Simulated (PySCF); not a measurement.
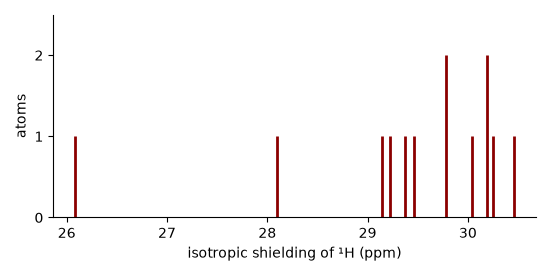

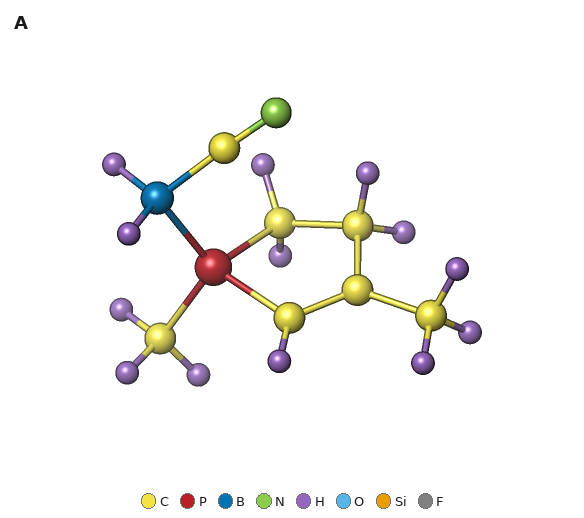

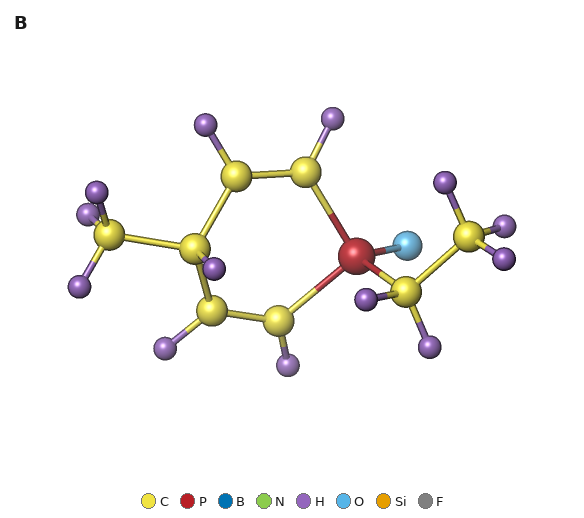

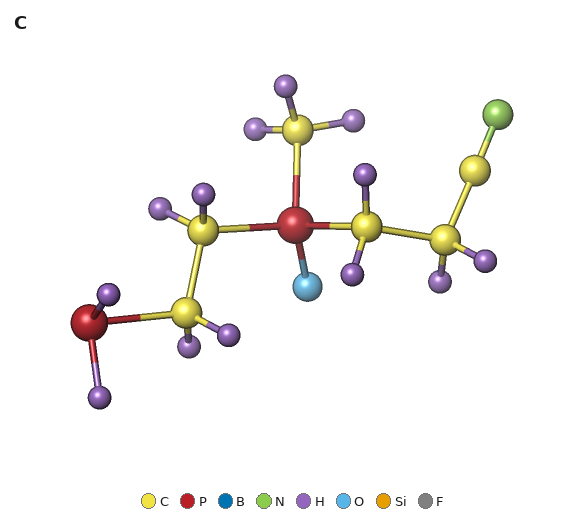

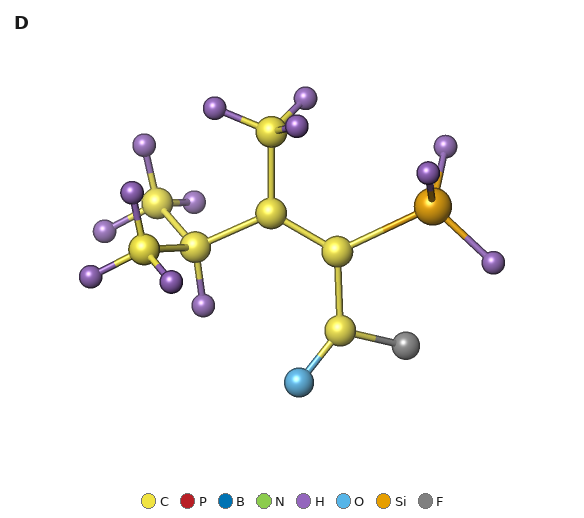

The sticks are computed shieldings of one of the molecules, for one fixed geometry (GFN2-xTB) with near-equal lines merged to their mean. Low shielding means a high chemical shift. Method: GIAO PBE0/pcSseg-1 NMR shielding, non-relativistic, gas phase (PySCF 2.14.0).

Match the spectrum to a structure.

A, `CC1=C[P@@+](C)([BH2-]C#N)CC1`. Its 13 H atoms give lines at 26.08, 28.09, 29.15, 29.22, 29.37, 29.47, 29.78 (2 atoms), 30.04, 30.19 (2 atoms), 30.25, 30.46 ppm.

The geometry is semi-empirical. Around B, P, Si such bond lengths and angles can be off by a tenth of an ångström or more and by several degrees, and values that hang on the shape move with them.

Run times: 4 timed runs behind this (PBE0/pcSseg-1 NMR shielding; inputs of 23 atoms) needed 2.6 to 3.5 min of wall time each, on one thread (processor not recorded).
